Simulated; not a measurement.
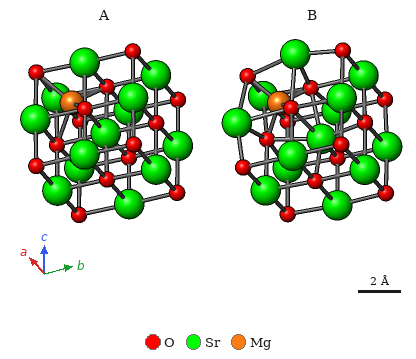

Two geometries of a defect cell of composition O32Sr32Mg, drawn at one scale. One is the start of a relaxation, the other its converged end. Style: ball-and-stick. Shown: the atoms within 5.0 Å of the atom that moves most (axes of the cell of the calculation (origin shifted)), from a free direction.

Method: DFT, PBEsol, PAW, plane waves. (plane-wave cutoff 420 eV; k-point mesh 1 × 1 × 1; mesh shifted by (0.25, 0.25, 0.25); collinear spin; atoms relaxed in a fixed cell; force threshold 0.03 eV/Å; at most 80 steps)

Which geometry has the lower energy?

Answer. Structure B is the relaxed one. The atoms of the start lie slightly off their symmetric places, so part of the fall in energy undoes that. After 5 geometry steps the energy has fallen by 6.455 eV per cell of the calculation. Largest force component: 4.3 eV/Å at the start, 0.016 eV/Å at the end. The largest moves, 0.45 Å, are those of Sr atoms. Largest moves by element: Sr 0.45 Å, O 0.29 Å, Mg 0.04 Å. The cell doesn't change. Among the contacts that change: Sr–Sr 3.596 → 4.314 Å, Mg–Sr 2.171 → 2.640 Å, Mg–Sr 2.226 → 2.643 Å, Mg–Sr 2.277 → 2.643 Å. Bond angles that change, for instance: O–Sr–O 91.7° → 72.7°, O–Sr–O 91.1° → 72.6°, O–Sr–O 177.7° → 160.8°. The program noted that the starting moments weren't kept. Cost: 7.6 s on 1 × NVIDIA GB200 with 8 threads of Arm Neoverse-V2, peak memory 1.9 GiB.
